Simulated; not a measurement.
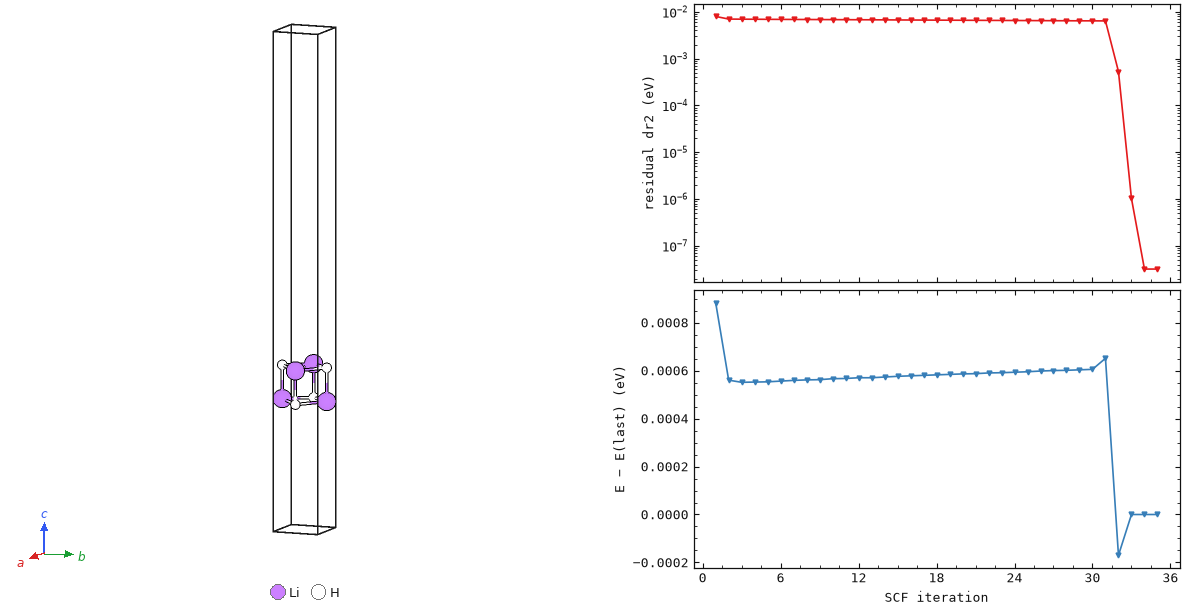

Beside the plot: the structure.

The plot shows the SCF iterations of a calculation: density residual dr2, Harris–Foulkes energy less its last value. The starting density is a sum of atomic densities corrected by a trained network.

LiH (4 atoms in the cell), run with an electronic-structure code.

```
crystal:
  lattice:
    - [2.7617105043, 0.0, 0.0]
    - [0.0, 2.7617105043, 0.0]
    - [0.0, 0.0, 29.13703576]
  atoms:
    - { symbol: Li, position: [0.5, 0.0, 0.2590059405] }
    - { symbol: Li, position: [0.0, 0.5, 0.3244439388] }
    - { symbol: H, position: [0.5, 0.0, 0.3264380973] }
    - { symbol: H, position: [0.0, 0.5, 0.2570117821] }
  periodic: [true, true, false]
basis:
  ecutwfc: 420
kpoints:
  mp_grid: { grid: [10, 10, 1] }
hamiltonian:
  xc: pbe
scf:
  occupations: { method: gaussian, width: 0.02 }
  mixing: { algorithm: anderson, beta: 0.001, ndim: 1 }
  max_iter: 100
output:
  forces: true
  eigenvalues: true
  stress: true
```

Command:
```bash
dft run input.yaml --threads 1 --pin off --max-ram 2048MiB --backend cpu --events-out ev --progress --plain --runs-dir out
```

Question: Did the calculation converge?

Answer: The run converged; it took 35 iterations. Up to iteration 31 density mixing fails to converge: the residual only creeps down, by about 0.3 % a step, and is still near 6 × 10⁻³. After iteration 31 the program gave up density mixing and went on by direct minimisation of the free energy, which closed the SCF.

Question: What is the residual at the start and at the end?

Answer: It starts near 8 × 10⁻³ and ends near 3 × 10⁻⁸ eV.

Question: Is anything amiss with this input?

Answer: The input holds an odd setting (mixing far too weak). The SCF closed; whether the result suffers can't be told from this run alone.

Cost: the run behind this (4 atoms in its input) took 11 s of wall time on one thread of Arm Neoverse V1, with a peak memory of 0.37 GiB. The host was shared with other jobs. The program was a development build.
